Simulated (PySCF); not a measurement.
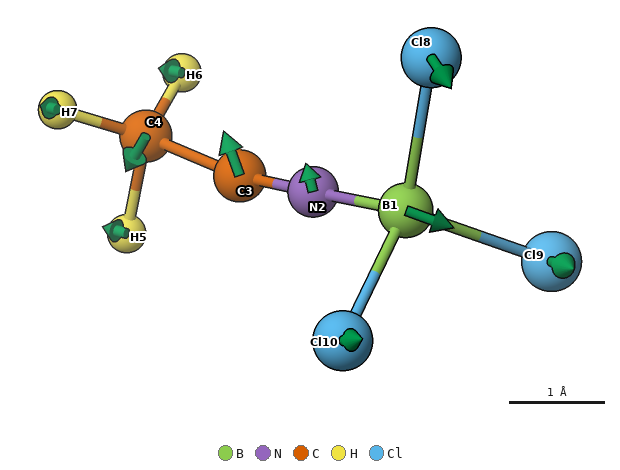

This is a relaxation of C2H3BCl3N. The starting structure is drawn; green arrows show the displacements, magnified 5 times. The two geometries are superimposed by the best rigid fit.

Style: ball-and-stick. Shown from a free direction.

The start comes from GFN2-xTB. Its atoms were then displaced at random by about 0.03 Å.

All numbers below come from PBE0-D3(BJ)/def2-SVP geometry optimisation, gas phase (PySCF). 

Q: What did the optimiser do to the structure, and how much energy did it gain?

A: The energy falls by 47.3 kJ/mol in 12 geometry steps. The largest move after the best rigid fit is that of B1, 0.11 Å. By element the largest moves are B 0.11 Å, Cl 0.11 Å, C 0.11 Å, H 0.07 Å, N 0.06 Å. Some distances before and after: B1–Cl9 1.930 → 1.826 Å, B1–N2 1.487 → 1.585 Å, C4–H5 1.188 → 1.100 Å, C4–H6 1.054 → 1.100 Å. Among the angles between lasting bonds that change: C3–C4–H5 100.4° → 109.4°, N2–C3–C4 171.3° → 179.6°, H6–C4–H7 116.1° → 109.5°. Cost: 71 s on 1 thread of Arm Neoverse V2, on a shared host.
